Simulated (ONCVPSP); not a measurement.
# An ONCV potential for copper, from input to tests

Aim: build the potential from the settings below, then test how well it stands in for the atom: other configurations, scattering, ghost states and the plane-wave cutoff that it needs.

The numbers are computed with ONCVPSP 4.0.1.1 (patched build) (PBE, scalar-relativistic, spin-unpolarised reference atom).

### 1 Settings

Typed settings, in words:

| Quantity | Value |
| --- | --- |
| element | copper (Cu, Z = 29) |
| type | optimised norm-conserving Vanderbilt (ONCV) |
| frozen core | [Ne] |
| valence charge | 19 |
| reference configuration | 3s2 3p6 3d10 4s1 |
| partial waves | 3s+4s: rc 1.05 bohr, ncon 3, nbas 7, qcut 8.8 1/bohr, 2 projectors; 3p: rc 1.05 bohr, ncon 4, nbas 9, qcut 12 1/bohr, 2 projectors, debl 2.2 Ha; 3d: rc 1.10 bohr, ncon 3, nbas 8, qcut 11.4 1/bohr, 1 projector |
| local potential | polynomial inside 1.05 bohr (lpopt 5, dvloc0 6 Ha) |
| core correction | polynomial model core, fcfact 0.5 |

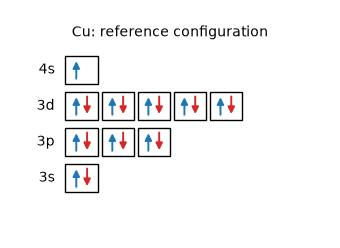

The outer shells as boxes. The arrows follow Hund's rule for the drawing; the calculation itself is spin-unpolarised.

### 2 Generating the potential

File Cu.dat:

```
# ATOM AND REFERENCE CONFIGURATION
# atsym  z   nc   nv     iexc    psfile
  Cu 29.00    3    4        4      upf
#
#   n    l    f
    1    0    2.00
    2    0    2.00
    2    1    6.00
    3    0    2.00
    3    1    6.00
    3    2   10.00
    4    0    1.00
#
# PSEUDOPOTENTIAL AND OPTIMIZATION
# lmax
    2
#
#   l,   rc,      ep,       ncon, nbas, qcut
    0    1.05    0.00    3    7    8.80
    1    1.05    0.00    4    9   12.00
    2    1.10    0.00    3    8   11.40
#
# LOCAL POTENTIAL
# lloc, lpopt,  rc(5),   dvloc0
    4    5    1.05    6.00
#
# VANDERBILT-KLEINMAN-BYLANDER PROJECTORs
# l, nproj, debl
    0    2    2.10
    1    2    2.20
    2    1    0.90
#
# MODEL CORE CHARGE
# icmod, fcfact, rcfact
    1    0.50    0.00
#
# LOG DERIVATIVE ANALYSIS
# epsh1, epsh2, depsh
   -6.00    5.00    0.04
#
# OUTPUT GRID
# rlmax, drl
    6.00    0.01
#
# TEST CONFIGURATIONS
# ncnf
    4
# nvcnf
#   n    l    f
    4
    3    0    2.00
    3    1    6.00
    3    2   10.00
    4    0    0.00
#
    4
    3    0    2.00
    3    1    6.00
    3    2    9.00
    4    0    0.00
#
    4
    3    0    2.00
    3    1    6.00
    3    2    8.00
    4    0    0.00
#
    4
    3    0    2.00
    3    1    6.00
    3    2    9.00
    4    0    2.00
#
```

Run with:

```bash
$ oncvpsp.x < Cu.dat > Cu.out
```

The output, Cu.out (without the consistency checks and plot data):

```text
ONCVPSP  (Optimized Norm-Conservinng Vanderbilt PSeudopotential)
scalar-relativistic version 4.0.1.1, modified

#   n    l    f        energy (Ha)
    1    0    2.00    -3.2527452E+02
    2    0    2.00    -3.9045224E+01
    2    1    6.00    -3.3698282E+01
    3    0    2.00    -4.2152924E+00
    3    1    6.00    -2.6512387E+00
    3    2   10.00    -1.8516466E-01
    4    0    1.00    -1.6941097E-01

Reference configufation results
  iterations    31
  all-electron total energy (Ha)   -1.65484922D+03

Begin loop to  construct optimized pseudo wave functions
and semi-local pseudopoentials for all angular momenta

Calculating optimized projector #   1

 for l=   0

    Fraction of norm inside rc  0.891775
    Optimizing pswf for qcut=   8.80 a_B^-1,  ecut=  38.71 Ha
    Residual kinetic energy error=  2.06D-04 Ha

    Energy error per electron        Cutoff
         Ha          eV             Ha
         0.01000     0.27211       21.23
         0.00100     0.02721       32.21
         0.00010     0.00272       76.22
         0.00001     0.00027      187.83

Calculating optimized projector #   2

 for l=   0

    Fraction of norm inside rc  0.023351
    Optimizing pswf for qcut=   8.80 a_B^-1,  ecut=  38.71 Ha
    Residual kinetic energy error=  5.57D-05 Ha

    Energy error per electron        Cutoff
         Ha          eV             Ha
         0.01000     0.27211        8.84
         0.00100     0.02721       25.63
         0.00010     0.00272       36.52
         0.00001     0.00027       72.49

WARNING wellstate: negative energy specified for n= 4 l=  1
WARNING scattering state with energy  0.25000000
WARNING will be used for the first projector

   Wellstate for l =  1  n =  4
     eigenvalue =   0.2500
     asymptotic potential =   0.7500
     half-point radius =  3.4994

Calculating optimized projector #   1

 for l=   1

    Fraction of norm inside rc  0.847228
    Optimizing pswf for qcut=  11.98 a_B^-1,  ecut=  71.81 Ha
    Residual kinetic energy error=  1.64D-07 Ha

    Energy error per electron        Cutoff
         Ha          eV             Ha
         0.01000     0.27211       36.66
         0.00100     0.02721       46.36
         0.00010     0.00272       55.13
         0.00001     0.00027       62.14

Calculating optimized projector #   2

 for l=   1

    Fraction of norm inside rc  0.034096
    Optimizing pswf for qcut=  11.98 a_B^-1,  ecut=  71.81 Ha
    Residual kinetic energy error=  7.90D-08 Ha

    Energy error per electron        Cutoff
         Ha          eV             Ha
         0.01000     0.27211       25.65
         0.00100     0.02721       37.01
         0.00010     0.00272       46.43
         0.00001     0.00027       54.75

Calculating optimized projector #   1

 for l=   2

    Fraction of norm inside rc  0.656425
    Optimizing pswf for qcut=  11.39 a_B^-1,  ecut=  64.82 Ha
    Residual kinetic energy error=  3.35D-04 Ha

    Energy error per electron        Cutoff
         Ha          eV             Ha
         0.01000     0.27211       51.86
         0.00100     0.02721       60.12
         0.00010     0.00272      161.81

Construct Vanderbilt / Kleinmman-Bylander projectors

B matrix Hermiticity error, ll=   0
   1   2    4.3109E-04

  Orthonormal projector coefficients  5.3694E+00 -2.3034E+00

B matrix Hermiticity error, ll=   1
   1   2    3.3545E-04

  Orthonormal projector coefficients -6.7722E+00 -1.5120E+00

Model core correction analysis
  based on d2Exc/dn_idn_j

d2excae - all-electron derivatives

   -4.269183D-02   -3.909834D-02   -2.578266D-02   -1.029445D-03
   -3.922817D-02   -3.707711D-02   -2.467825D-02   -9.017974D-04
   -2.625281D-02   -2.507016D-02   -1.914169D-02   -5.662695D-04
   -1.194087D-03   -1.086057D-03   -7.365465D-04   -4.426811D-05

d2excps - pseudofunction derivatives with no core correction

   -5.207332D-02   -4.057522D-02   -2.655419D-02   -1.664673D-03
   -4.070670D-02   -3.818126D-02   -2.677770D-02   -1.023139D-03
   -2.702451D-02   -2.716968D-02   -2.042263D-02   -5.024054D-04
   -1.829531D-03   -1.207372D-03   -6.727487D-04   -7.764650D-05

rms 2nd derivative error    2.575023E-03

Polynomial model core charge

d2excps - pseudofunction derivatives with core correction

   -3.801157D-02   -3.640954D-02   -2.590424D-02   -9.298466D-04
   -3.653909D-02   -3.602501D-02   -2.633238D-02   -8.092195D-04
   -2.637417D-02   -2.672429D-02   -2.039464D-02   -4.656454D-04
   -1.094416D-03   -9.934268D-04   -6.359749D-04   -3.940546D-05

rms 2nd derivative error    1.669610E-03

Pseudoatom total energy -194.430931

Diagnostic tests using Vanderbilt-Kleinman-Bylander pseudopotentials
  1 or more projectors used as specified by nproj input data

   l    rcore       rmatch      e in        delta e   norm test  slope test

   0   1.0520890   1.0840327  -4.2152924   0.0001021   1.0002850   1.0003048
   0   1.0520890   1.0840327  -0.1694110   0.0000073   1.0000732   1.0000664

   1   1.0520890   1.0840327  -2.6512387  -0.0000283   1.0002264   1.0002459
   1   1.0520890   1.0840327   0.2500000   0.0000055   1.0003975   1.0003975

   2   1.1036626   1.1371722  -0.1851647  -0.0002518   0.9999313   0.9995449

 Testing for bound ghosts
   n   l    E NL Schr. Eq   E Basis Diag.   E Cutoff

   1   0       -4.215190       -4.215259    171.10
   2   0       -0.169404        0.191572    171.10

   2   1       -2.651267       -2.651094    357.57

   3   2       -0.185416       -0.169680    211.77

 Testing for highly-localized positive-energy ghosts
       l    <radius>/rc     E Basis Diag.   E Cutoff

Test configuration 0

   n   l     f        eae           eps        diff
   1   0  2.0000 -325.27451999
   2   0  2.0000  -39.04522397
   2   1  6.0000  -33.69828223
   3   0  2.0000   -4.21529237   -4.21519025    1.02D-04
   3   1  6.0000   -2.65123870   -2.65126705   -2.83D-05
   3   2 10.0000   -0.18516466   -0.18541642   -2.52D-04
   4   0  1.0000   -0.16941097   -0.16940364    7.33D-06

    Total energies and differences
      AE_ref= -1.65484922D+03  AE_tst= -1.65484922D+03  dif=  0.00D+00
      PS_ref= -1.94430931D+02  PS_tst= -1.94430931D+02  dif= -4.43D-12
      PSP excitation error=  4.43D-12

Test configuration 1

   n   l     f        eae           eps        diff
   1   0  2.0000 -325.59186900
   2   0  2.0000  -39.35290449
   2   1  6.0000  -34.00678728
   3   0  2.0000   -4.53200588   -4.53156926    4.37D-04
   3   1  6.0000   -2.96913099   -2.96858468    5.46D-04
   3   2 10.0000   -0.50194273   -0.50219028   -2.48D-04

    Total energies and differences
      AE_ref= -1.65484922D+03  AE_tst= -1.65454971D+03  dif=  3.00D-01
      PS_ref= -1.94430931D+02  PS_tst= -1.94131516D+02  dif=  2.99D-01
      PSP excitation error=  9.90D-05

Test configuration 2

   n   l     f        eae           eps        diff
   1   0  2.0000 -326.21755518
   2   0  2.0000  -39.99094519
   2   1  6.0000  -34.64342349
   3   0  2.0000   -5.15541721   -5.15827666   -2.86D-03
   3   1  6.0000   -3.58743895   -3.58998873   -2.55D-03
   3   2  9.0000   -1.08881248   -1.09056800   -1.76D-03

    Total energies and differences
      AE_ref= -1.65484922D+03  AE_tst= -1.65376575D+03  dif=  1.08D+00
      PS_ref= -1.94430931D+02  PS_tst= -1.93346551D+02  dif=  1.08D+00
      PSP excitation error= -9.11D-04

Test configuration 3

psatom: WARNING lschvkbb convergence error n,l,iter=   3   2   3
ea(ii),et,emin,emax -1.854164E-01 -2.039581E-01 -2.039581E-01 -2.039581E-01
run_config: WARNING for fully non-local PS atom, stg. 1
 WARNING no output for configuration 4

Test configuration 4

   n   l     f        eae           eps        diff
   1   0  2.0000 -325.46576020
   2   0  2.0000  -39.25781283
   2   1  6.0000  -33.90875409
   3   0  2.0000   -4.40982368   -4.41161788   -1.79D-03
   3   1  6.0000   -2.84098750   -2.84327254   -2.29D-03
   3   2  9.0000   -0.34980146   -0.35067656   -8.75D-04
   4   0  2.0000   -0.21359831   -0.21372517   -1.27D-04

    Total energies and differences
      AE_ref= -1.65484922D+03  AE_tst= -1.65477676D+03  dif=  7.25D-02
      PS_ref= -1.94430931D+02  PS_tst= -1.94357998D+02  dif=  7.29D-02
      PSP excitation error= -4.66D-04
```

Run time: 3.1 s. Hardware: 1 thread of Neoverse-V2, shared host.

The projector energies used in the p channel were -2.651, 0.250 Ha; the program set a typed value aside.

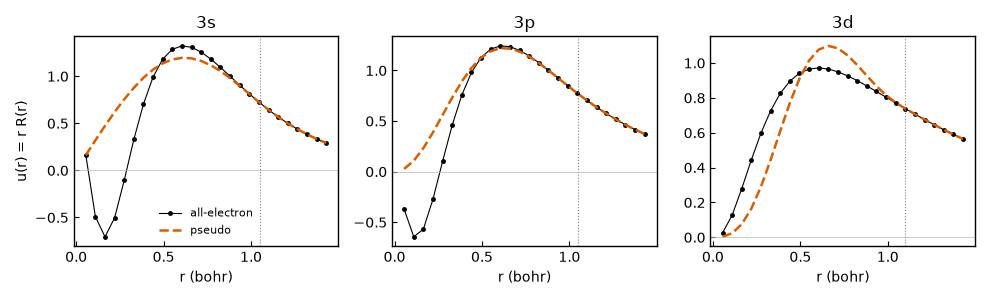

All-electron and pseudo partial waves (3s, 3p, 3d), with the matching radii dotted. The curves join 26 sampled radii, too few to resolve the innermost nodes.

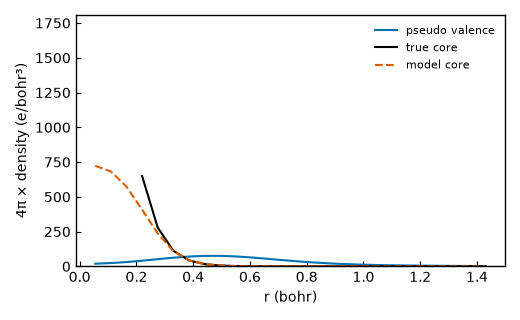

Valence density, true core and model core. The true core is left out near the nucleus, where the program caps it.

### 3 Transferability, from the output's test configurations

1 test gave no usable energy difference (3s2 3p6 3d8 4s0).

Energies count from the reference configuration 3s2 3p6 3d10 4s1; the error is all-electron less pseudo.

```tsv
valence configuration	charge	ΔE all-electron (eV)	error AE − PS (meV)
3s2 3p6 3d10 4s0	+1	8.150	+2.7
3s2 3p6 3d9 4s0	+2	29.483	-25
3s2 3p6 3d9 4s2	0	1.972	-13
```

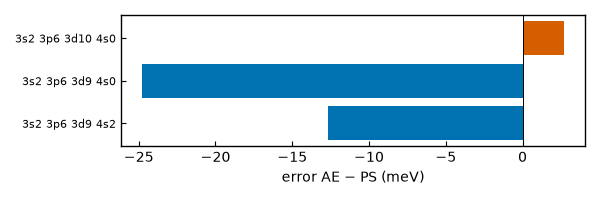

Error of the potential in each test configuration.

### 4 Does it scatter like the atom?

Taken from the files of the generation run. The phase is arctan(r·R′/R) of the radial function R, unwrapped, with energies in Ha. A pole is an energy at which the radial function vanishes at the test radius. The pseudo phase is shifted by a multiple of π to meet the all-electron one at the reference energy. Levels narrower than the energy grid can be missing from the poles. The last column is the largest difference on the grid between −0.5 and +0.5 Ha.

| channel | radius (bohr) | reference (Ha) | poles AE | poles PS | window around the reference with phases within 0.05 rad (Ha) | largest difference near zero (rad) |
| --- | --- | --- | --- | --- | --- | --- |
| s | 1.06 | -0.17 | -2.67 | -2.67 | the whole range | 0.000 |
| p | 1.06 | -2.65 | -0.95 | -0.95 | the whole range | 0.000 |
| d | 1.12 | -0.19 | 1.31 | 1.45 | below 2.4 | 0.006 |

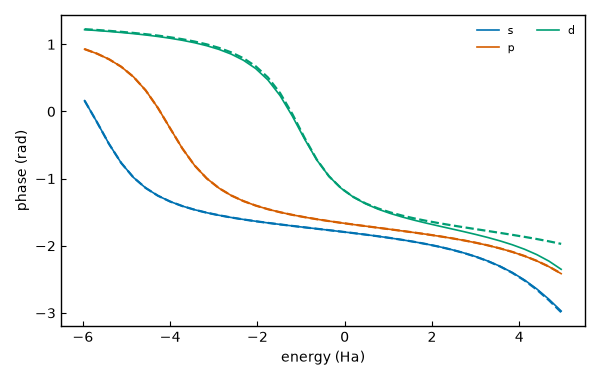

All-electron (solid) and pseudo (dashed) phases against energy.

### 5 Convergence and ghost test

From the same output: the cutoffs (Ha) at which the residual kinetic energy of the hardest occupied pseudo-wave falls to 1 and 0.1 mHa per electron are 60 Ha and 162 Ha.

The program's own ghost test: no bound ghost flagged; no localised positive-energy state flagged.

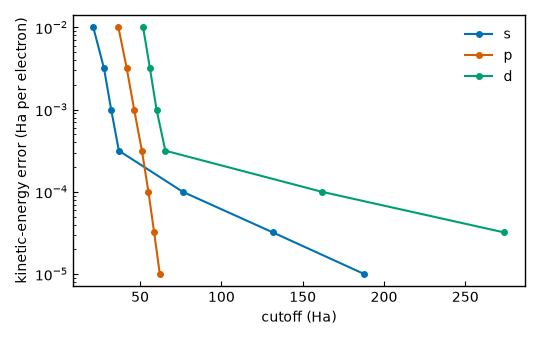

Convergence profile of the first projector's wave in each channel.

### 6 Outcome

| quantity | value |
| --- | --- |
| cutoffs for 1 and 0.1 mHa per electron, occupied waves | 60 Ha and 162 Ha |
| bound ghosts | none found |
| GHOST(+) flags | none at low energy |
| largest test error (AE − PS) | -25 meV, for 3s2 3p6 3d9 4s0 (1 test unsolved) |
| largest phase difference near zero energy, channels read | 0.006 rad |
| rms error of d²Exc/dn², without and with the model core | 2.58 and 1.67 mHa |
| projector energies reset by the program | p: -2.651, 0.250 Ha |

In words: The worst unpolarised test, 3s2 3p6 3d9 4s0, is off by 25 meV on 29.5 eV; by total energies transferability rates as good where solved. Of the tests 1 gave no usable energy difference, which is a warning in itself. The potential is hard: the looser tolerance needs 60 Ha. The tighter tolerance needs 162 Ha, and converged work needs a cutoff nearer that. At the looser tolerance the 3d wave is the slowest; 3p needs 46 Ha. No bound ghost shows below the valence levels. Near zero energy the phases of the channels with partial waves agree within 0.006 rad. These are tests on the free atom; a crystal test is still owed.
